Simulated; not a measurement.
**quartet CH: levels of theory compared**

We compute a comparison of 6 runs (U-wB97M-V/3-21G, UCAM-B3LYP/3-21G, U-r2SCAN0/6-311G**, UBLYP/6-311G**, UPBE0/6-311G**, UCCSD/6-311G**) of quartet CH. 

The results are computed with an electronic-structure code.

55 further runs of the same task are left out: 2 that didn't finish, 53 set aside as unsound or not needed.

### 1 The system as given

CH has 2 atoms, charge 0, and is taken as a quartet. SMILES of the parent species: `[CH]`. Geometry: relaxed at PBE0-D4/def2-TZVP. That shape belongs to the parent species and isn't relaxed for this state.

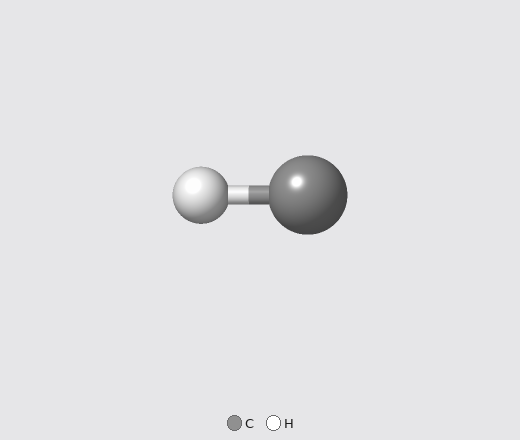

Viewed from a chosen angle; carbon grey, hydrogen white.

### 2 A single-point energy at U-wB97M-V/3-21G (run 1)

Contents of job.yaml:

```yaml
crystal:
  periodic: [false, false, false]
  atoms:
    - {symbol: C, position_ang: [0.000000, 0.000000, -0.004060]}
    - {symbol: H, position_ang: [-0.000000, -0.000000, 1.118400]}
basis:
  gaussian:
    orbitals: 3-21G.json
magnetization:
  spin_polarized: true
  initial_magnetization: 3
hamiltonian:
  xc: {name: wB97M-V}
accuracy: high
```

The basis set 3-21G is read from a file made from the Basis Set Exchange's data (not shown).

Started as:

```sh
dft run job.yaml --threads 1 --pin off --max-ram 3480MiB --events-out events.jsonl --progress --plain --runs-dir runs
```

The log of the run:

```text
Warning: RAYON_NUM_THREADS=1 ignored (pool sized by the plan → 1); use --threads N
Functional definition: wB97M-V
  name "wB97M-V"
  parameter omega = 0.3/bohr
  parameter cx = 0.15
  parameter cx01 = 1.007
  parameter cx10 = 0.259
  parameter css00 = 0.443
  parameter css04 = -1.437
  parameter css10 = -4.535
  parameter css20 = -3.390
  parameter css43 = 4.278
  parameter cos00 = 1.000
  parameter cos10 = 1.358
  parameter cos20 = 2.924
  parameter cos21 = -8.812
  parameter cos60 = -1.390
  parameter cos61 = 9.142
  parameter b = 6.0
  parameter c = 0.01
  gx(w, u) = 1 - cx + cx01*u + cx10*w
  gss(w, u) = css00 + css04*u^4 + css10*w + css20*w^2 + css43*w^4*u^3
  gos(w, u) = cos00 + cos10*w + (cos20 + cos21*u)*w^2 + (cos60 + cos61*u)*w^6
  exchange = spin_sum(e_x_unif_sr(omega)*gx(b97_w, b97_u_x)) + cx*exact_x_sr(omega) + exact_x_lr(omega)
  correlation = spin_sum(e_c_pw_mod_same_spin*gss(b97_w, b97_u_same))
      + integral(e_c_pw_mod_opposite_spin*gos(b97_w_opposite, b97_u_opposite)) + vv10(b, c)
210 factors; integrals over basis functions are off by at most 3.2e-9 eV
93 factors; integrals over basis functions are off by at most 6.7e-10 eV
mean field evaluation 1: about -1039.5711 eV, gradient 6.1e0 eV
mean field evaluation 2: about -1039.8534 eV, gradient 2.3e0 eV
mean field evaluation 4: about -1039.9145 eV, gradient 2.3e-1 eV
mean field evaluation 8: about -1039.9108 eV, gradient 6.0e-3 eV
mean field evaluation 16: about -1039.9108 eV, gradient 5.6e-8 eV
mean field -1039.91078284 eV, -38.2160163924 hartree, gradient 5.6e-8 eV, S^2 3.750866; 0 other end points of the search recorded, 0 dependent functions left out
reference -1039.91078427 eV, -38.2160164452 hartree; 5, 2 occupied and 6, 9 virtual orbitals, 210 factors
Total energy: -1039.91078427 eV, -38.2160164452 hartree
```

Wall time 3.6 s (1 thread of Arm Neoverse V1, shared host); peak memory 0.19 GiB.

### 3 The energy at UCAM-B3LYP/3-21G (run 2)

Contents of run.yaml:

```yaml
basis:
  gaussian:
    orbitals: 3-21G.json
crystal:
  periodic: [false, false, false]
  atoms:
    - {symbol: C, position_ang: [0.000000, 0.000000, -0.004060]}
    - {symbol: H, position_ang: [-0.000000, -0.000000, 1.118400]}
magnetization:
  spin_polarized: true
  initial_magnetization: 3
hamiltonian:
  xc: {name: CAM-B3LYP}
accuracy: high
```

The basis set 3-21G is read from a file made from the Basis Set Exchange's data (not shown).

Started as:

```sh
dft run run.yaml --threads 1 --pin off --max-ram 3480MiB --events-out events.jsonl --progress --plain --runs-dir runs
```

The log of the run:

```text
Warning: RAYON_NUM_THREADS=1 ignored (pool sized by the plan → 1); use --threads N
Functional definition: CAM-B3LYP
  name "CAM-B3LYP"
  parameter alpha = 0.19
  parameter beta = 0.46
  parameter omega = 0.33/bohr
  parameter ac = 0.81
  exchange = (1 - alpha - beta)*b88_x + beta*b88_x_sr(omega) + alpha*exact_x + beta*exact_x_lr(omega)
  correlation = (1 - ac)*vwn5_c + ac*lyp_c
210 factors; integrals over basis functions are off by at most 3.2e-9 eV
93 factors; integrals over basis functions are off by at most 1.4e-9 eV
mean field evaluation 1: about -1039.4416 eV, gradient 6.5e0 eV
mean field evaluation 2: about -1039.7370 eV, gradient 2.8e0 eV
mean field evaluation 4: about -1039.7974 eV, gradient 1.9e-1 eV
mean field evaluation 8: about -1039.7916 eV, gradient 6.3e-3 eV
mean field evaluation 16: about -1039.7916 eV, gradient 1.8e-8 eV
mean field -1039.79160432 eV, -38.2116366629 hartree, gradient 1.8e-8 eV, S^2 3.750733; 0 other end points of the search recorded, 0 dependent functions left out
reference -1039.79161387 eV, -38.2116370136 hartree; 5, 2 occupied and 6, 9 virtual orbitals, 210 factors
Total energy: -1039.79161387 eV, -38.2116370136 hartree
```

Run time: 0.54 s. Hardware: 1 thread of Arm Neoverse V1, shared host.

Runs 3 to 4 aren't shown in full; the table further down has their settings and results.

### 4 The energy at UPBE0/6-311G(d,p) (run 5)

Contents of job.yaml:

```yaml
crystal:
  periodic: [false, false, false]
  atoms:
    - symbol: C
      position_ang: [0.000000, 0.000000, -0.004060]
    - symbol: H
      position_ang: [-0.000000, -0.000000, 1.118400]
basis:
  gaussian:
    orbitals: 6-311G_st__st_.json
magnetization:
  spin_polarized: true
  initial_magnetization: 3
hamiltonian:
  xc: {name: PBE0}
accuracy: high
```

The basis set 6-311G** is read from a file made from the Basis Set Exchange's data (not shown).

Started as:

```sh
dft run job.yaml --threads 1 --pin off --max-ram 3480MiB --events-out events.jsonl --progress --plain --runs-dir runs
```

The log of the run:

```text
Warning: RAYON_NUM_THREADS=1 ignored (pool sized by the plan → 1); use --threads N
Functional definition: PBE0
  name "PBE0"
  parameter a = 0.25
  parameter kappa = 0.804
  parameter beta = 0.06672455060314922
  exchange = (1 - a)*pbe_x(kappa = kappa, mu = beta*pi^2/3) + a*exact_x
  correlation = pbe_c(beta = beta)
362 factors; integrals over basis functions are off by at most 1.1e-8 eV
mean field evaluation 1: about -1044.7675 eV, gradient 8.9e0 eV
mean field evaluation 2: about -1045.1172 eV, gradient 5.4e0 eV
mean field evaluation 4: about -1045.2853 eV, gradient 2.6e-1 eV
mean field evaluation 8: about -1045.2885 eV, gradient 1.1e-2 eV
mean field evaluation 16: about -1045.2885 eV, gradient 2.9e-9 eV
mean field -1045.28850761 eV, -38.4136441325 hartree, gradient 2.8e-9 eV, S^2 3.751433; 0 other end points of the search recorded, 0 dependent functions left out
reference -1045.28850914 eV, -38.4136441890 hartree; 5, 2 occupied and 19, 22 virtual orbitals, 362 factors
Total energy: -1045.28850914 eV, -38.4136441890 hartree
```

It took 0.56 s on 1 thread of Arm Neoverse V1, shared host.

### 5 The energy at UCCSD/6-311G(d,p) (run 6)

Contents of input.yaml:

```yaml
crystal:
  periodic: [false, false, false]
  atoms:
    - {symbol: C, position_ang: [0.000000, 0.000000, -0.004060]}
    - {symbol: H, position_ang: [-0.000000, -0.000000, 1.118400]}
basis:
  gaussian:
    orbitals: 6-311G_st__st_.json
magnetization:
  spin_polarized: true
  initial_magnetization: 3
correlation:
  method: ccsd
  frozen_orbitals: {C: 1, H: 0}
accuracy: high
scf:
  omitted_lower_state_checks: [cluster_reference, increment]
```

The basis set 6-311G** is read from a file made from the Basis Set Exchange's data (not shown).

Started as:

```sh
dft run input.yaml --threads 1 --pin off --max-ram 3480MiB --events-out events.jsonl --progress --plain --runs-dir runs
```

The log of the run, cut to the lines that bear on the results:

```text
Warning: RAYON_NUM_THREADS=1 ignored (pool sized by the plan → 1); use --threads N
Functional definition: HF
  name "HF"
[...]
362 factors; integrals over basis functions are off by at most 1.1e-8 eV
[...]
mean field -1041.78738713 eV, -38.2849803282 hartree, gradient 1.8e-8 eV, S^2 3.754084; 0 other end points of the search recorded, 0 dependent functions left out
1 core orbitals not correlated: weight in the atoms' cores, before any rotation towards them, 1.000 or more for the frozen orbitals, at most 0.000 for the correlated occupied ones
reference -1041.78738713 eV, -38.2849803282 hartree; 4, 1 occupied and 19, 22 virtual orbitals, 362 factors
second order -1.79655698 eV of doubles, -0.00000000 eV of singles
cycle   1  -2.10236297 eV  change   -3.1e-1 eV  update   3.6e-2
[...]
cycle  18  -2.22573620 eV  change  -3.2e-10 eV  update  5.0e-10
Total energy: -1044.01312333 eV, -38.3667746249 hartree
Checks for a lower state left out: cluster_reference, increment
```

Run time: 0.3 s. Hardware: 1 thread of Arm Neoverse V1, shared host.

### 6 All runs side by side

```tsv
run	level	frozen core orbitals	energy (Eh)	⟨S²⟩	wall time
1	U-wB97M-V/3-21G	–	-38.216016	3.751	3.6 s
2	UCAM-B3LYP/3-21G	–	-38.211637	3.751	0.54 s
3	U-r2SCAN0/6-311G**	–	-38.447434	3.753	1.4 s
4	UBLYP/6-311G**	–	-38.438590	3.751	0.54 s
5	UPBE0/6-311G**	–	-38.413644	3.751	0.56 s
6	UCCSD/6-311G**	1	-38.366775	3.754	0.3 s
```

### 7 Summary of results

| quantity | value |
| --- | --- |
| run 6: total energy | -38.36677 Eh |
| run 6: correlation energy (1 core orbital frozen) | -81.8 mEh |
| run 6: ⟨S²⟩ of the reference determinant | 3.754 |
| run 6: T1 diagnostic | 0.018 |

Totals of different functionals can't be ranked against each other. All runs together took 6.9 s, the longest 3.6 s.
